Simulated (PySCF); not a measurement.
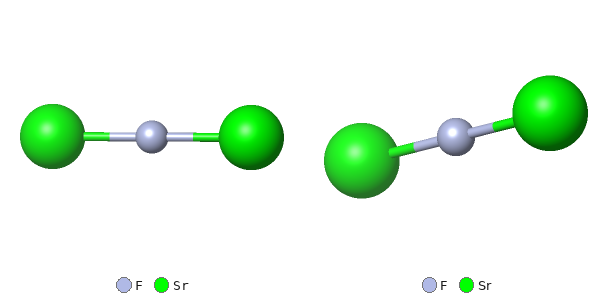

Two views of one molecule.

The species has charge +1 and is a spin triplet.

**Give the formula.**

Sr2F(+), 3 atoms: 2 strontium and 1 fluorine.

**What is the point group of this geometry?**

D∞h.

More results for the same structure follow; atom numbers are the same in all pictures, views and colours differ. The geometry was computed by an optimisation with PBE0/def2-TZVP with core potentials.

**Geometry**

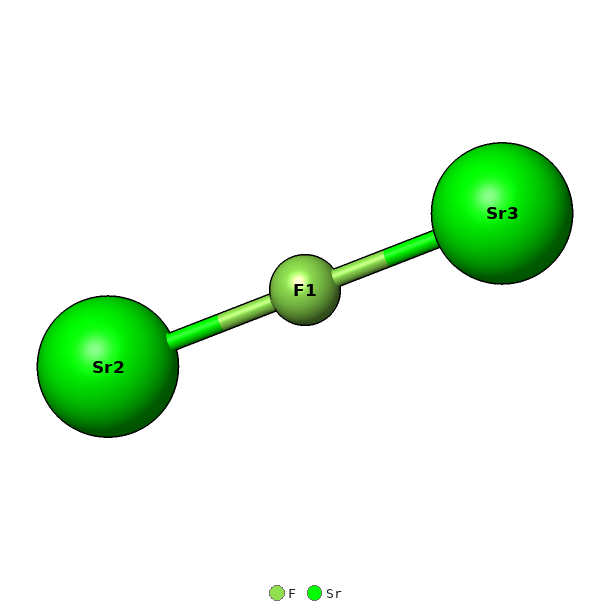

Which atoms are bonded, and how long are the bonds?

```tsv
bond	length (Å)
F1–Sr2	2.261
F1–Sr3	2.261
```

**Vibrations**

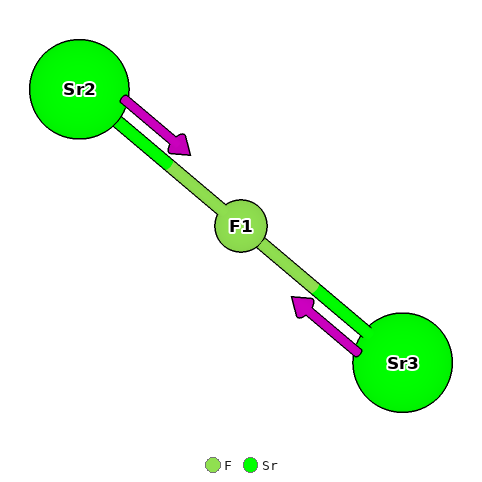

The arrows show one normal mode. Harmonic vibrations computed with UKS-based PBE0, F def2-TZVP, Sr def2-TZVP with ECP28; scalar-relativistic core potentials; density fitting (PySCF 2.14.0) at a stationary point of the same level.

**What kind of motion is it?**

Mostly in-phase stretching of 2 Sr–F bonds.

**At what wavenumber does it lie?**

160 cm⁻¹, symmetry σg+ in D∞h, infrared intensity 0.0 km/mol; it is mode 3 of 4 counted from the lowest.

**Spin distribution**

The questions are on Mulliken spin populations. Method: UKS-based PBE0, F def2-TZVP, Sr def2-TZVP with ECP28; scalar-relativistic core potentials; density fitting (PySCF 2.14.0).

List the Mulliken spin populations.

```
atom  value (e)
  F1      −0.01
 Sr2       1.00
 Sr3       1.00
```

**Charges**

The questions are on Mulliken charges. Properties computed with UKS-based PBE0, F def2-TZVP, Sr def2-TZVP with ECP28; scalar-relativistic core potentials; density fitting (PySCF 2.14.0).

List the Mulliken charges.

| atom | value (e) |
| --- | --- |
| F1 | −0.76 |
| Sr2 | 0.88 |
| Sr3 | 0.88 |

This isn't the lowest structure that the search found: a singlet minimum of C2v symmetry lies 12 kJ/mol lower at the level of the geometry. Mulliken values depend strongly on the basis set.

One of the runs behind this, made with PySCF (3 atoms in its input), took 9 s (wall time) on 4 threads (processor not recorded).
